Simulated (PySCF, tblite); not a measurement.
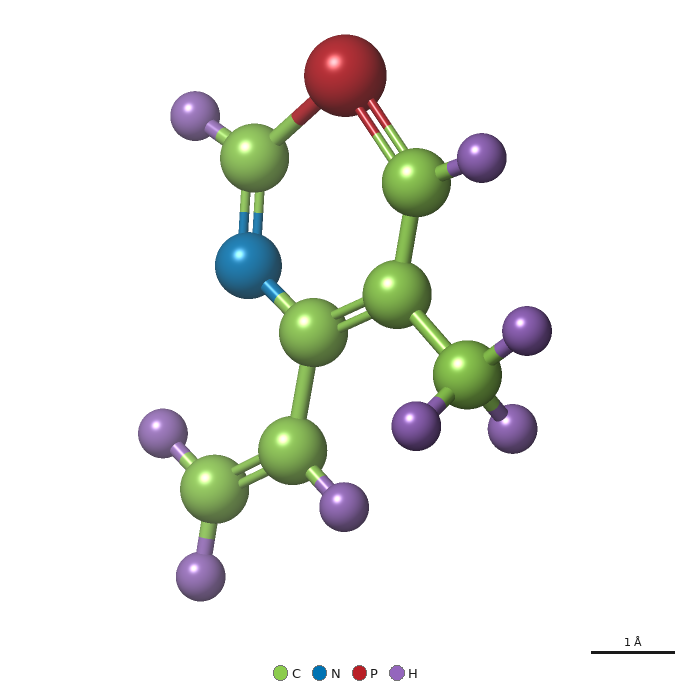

Ball-and-stick drawing of a structure.

The geometry was computed by an optimisation with GFN2-xTB. A GFN2-xTB frequency run at this geometry shows a minimum.

Count the atoms of each element.

Answer. C7H8NP, 17 atoms: 7 carbon, 8 hydrogen, 1 nitrogen and 1 phosphorus.

Write the SMILES.

Answer. C=Cc1ncpcc1C

How many bonds of each kind are drawn?

Answer. 8 C–H, 5 C–C, 2 C–N, 2 C–P.

More results for the same structure follow; atom numbers are the same in all pictures, views and colours differ.

Geometry

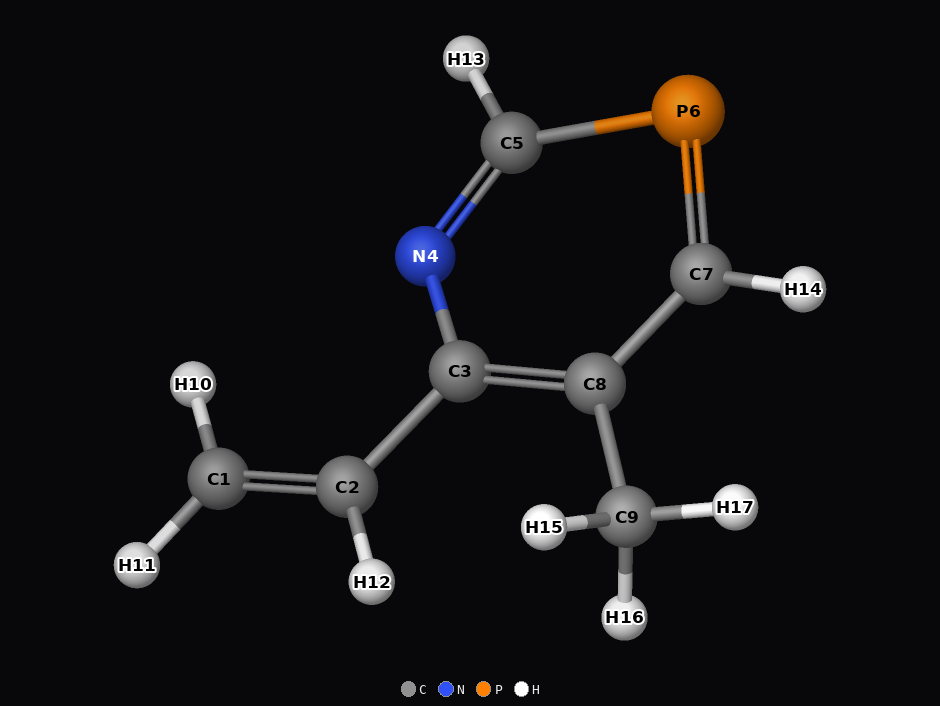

A GFN2-xTB frequency run at this geometry shows a minimum.

What are the angles C1–C2–C3, C1–C2–H12, C2–C1–H10, C2–C1–H11, C2–C3–N4, C3–N4–C5, N4–C5–P6, N4–C5–H13, P6–C5–H13, P6–C7–C8, P6–C7–H14, C7–C8–C9?

```tsv
angle	degrees
C1–C2–C3	123.0
C1–C2–H12	120.0
C2–C1–H10	120.6
C2–C1–H11	121.8
C2–C3–N4	115.1
C3–N4–C5	124.0
N4–C5–P6	128.2
N4–C5–H13	114.4
P6–C5–H13	117.4
P6–C7–C8	126.2
P6–C7–H14	116.0
C7–C8–C9	118.5
```

Charges

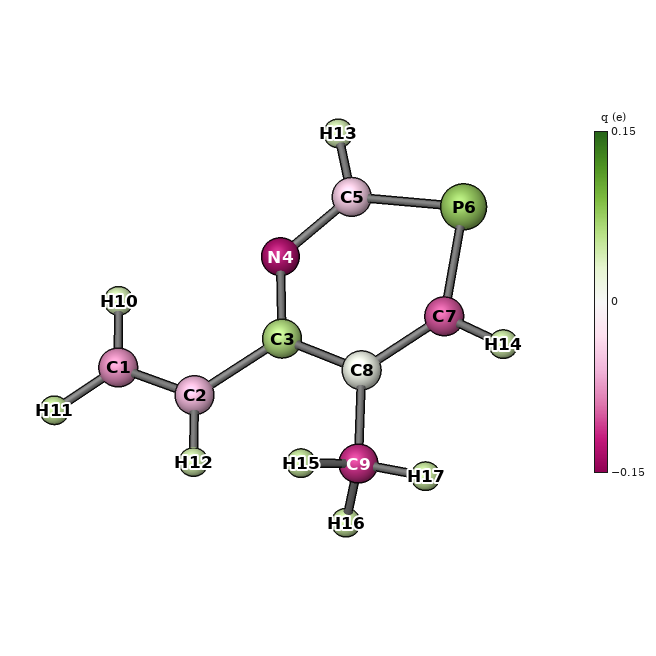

Atoms are coloured by their Hirshfeld charges. A GFN2-xTB frequency run at this geometry shows a minimum. Method: PBE0/pcSseg-1, gas phase (PySCF 2.14.0).

Give the Hirshfeld charges atom by atom.

```json
{"atom": "C1", "value (e)": "−0.08"}
{"atom": "C2", "value (e)": "−0.06"}
{"atom": "C3", "value (e)": "0.06"}
{"atom": "N4", "value (e)": "−0.13"}
{"atom": "C5", "value (e)": "−0.04"}
{"atom": "P6", "value (e)": "0.08"}
{"atom": "C7", "value (e)": "−0.10"}
{"atom": "C8", "value (e)": "0.01"}
{"atom": "C9", "value (e)": "−0.11"}
{"atom": "H10", "value (e)": "0.04"}
{"atom": "H11", "value (e)": "0.05"}
{"atom": "H12", "value (e)": "0.04"}
{"atom": "H13", "value (e)": "0.04"}
{"atom": "H14", "value (e)": "0.05"}
{"atom": "H15", "value (e)": "0.05"}
{"atom": "H16", "value (e)": "0.05"}
{"atom": "H17", "value (e)": "0.05"}
```

Dipole moment

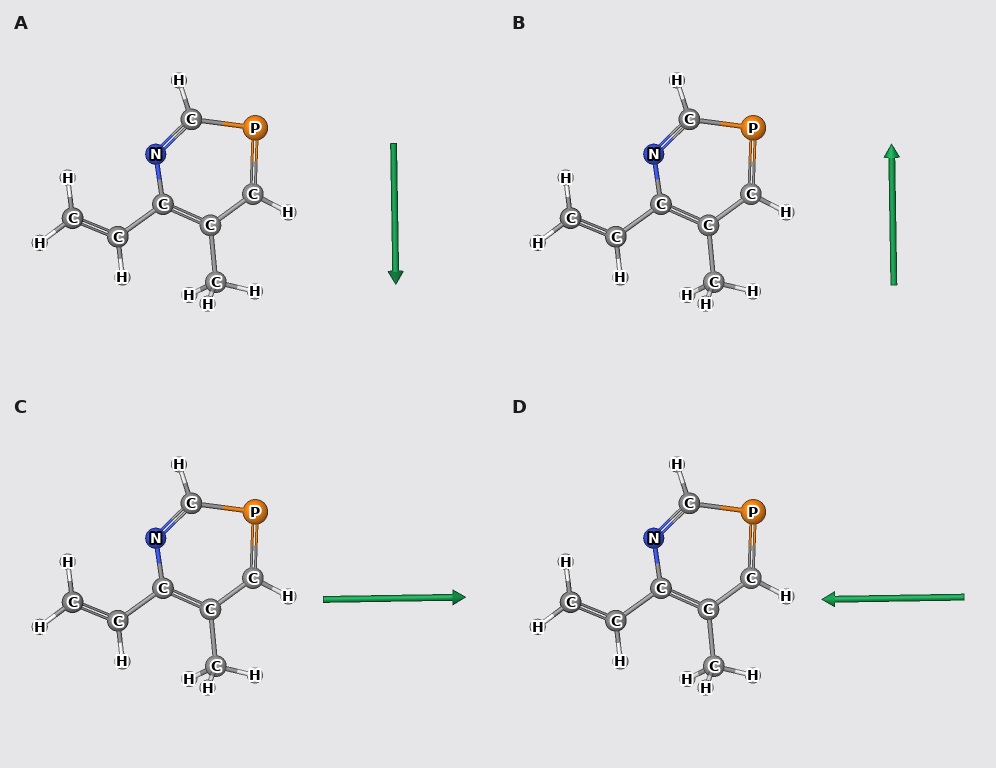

The same molecule four times, each with an arrow. A GFN2-xTB frequency run at this geometry shows a minimum. Method: PBE0/pcSseg-1, gas phase (PySCF 2.14.0).

Which arrow points along the dipole moment, from the negative to the positive end?

Answer. A. The dipole moment is 2.23 D.

Ring current

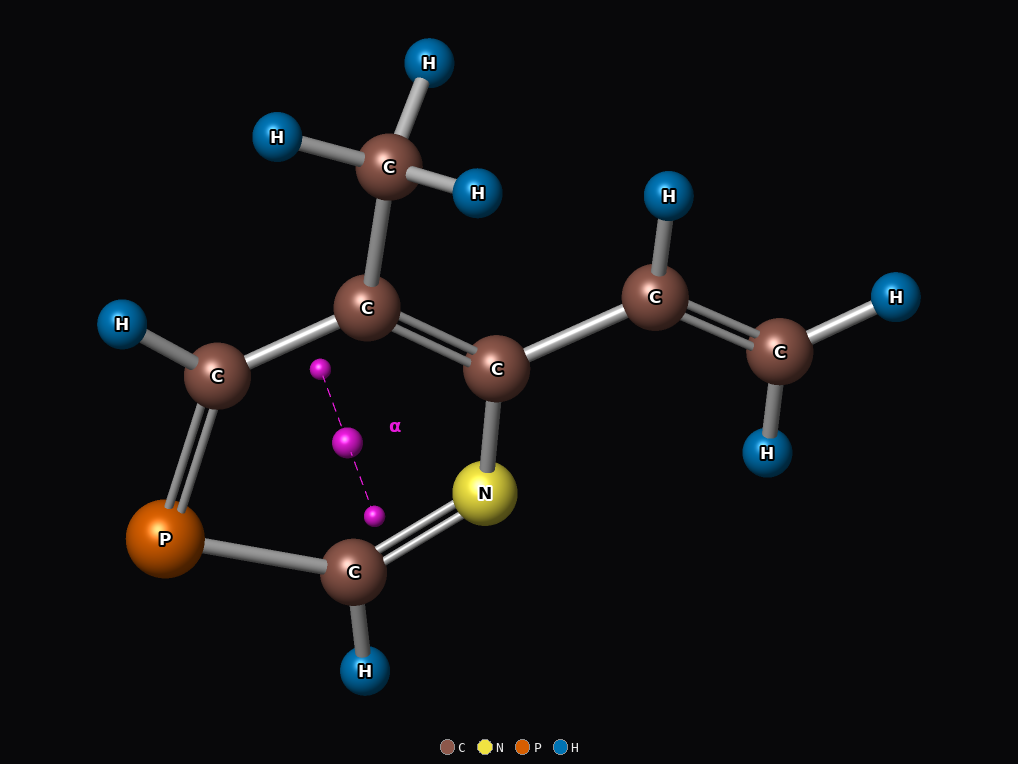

The small points mark where nucleus-independent chemical shifts (NICS) were computed: at the centre of each lettered ring and 1 Å above and below it. A GFN2-xTB frequency run at this geometry shows a minimum. Method: GIAO PBE0/pcSseg-1 NMR shielding, non-relativistic, gas phase (PySCF 2.14.0).

Give NICS(0), NICS(1) and the out-of-plane component NICS(1)zz for each ring (means of the two sides).

| ring | members | NICS(0) | NICS(1) | NICS(1)zz |
| --- | --- | --- | --- | --- |
| α | C4NP | −5.6 | −9.9 | −23.2 |

Values in ppm.

What do the values say about the ring currents?

Answer. Ring α: diatropic, as in an aromatic ring. NICS is one index among several.

The geometry is semi-empirical. Around P such bond lengths and angles can be off by a tenth of an ångström or more and by several degrees, and values that hang on the shape move with them.

Time and hardware: one of the runs behind this, the PBE0/pcSseg-1 NMR shielding run (17 atoms in its input), needed 1.9 min of wall time on one thread (processor not recorded).
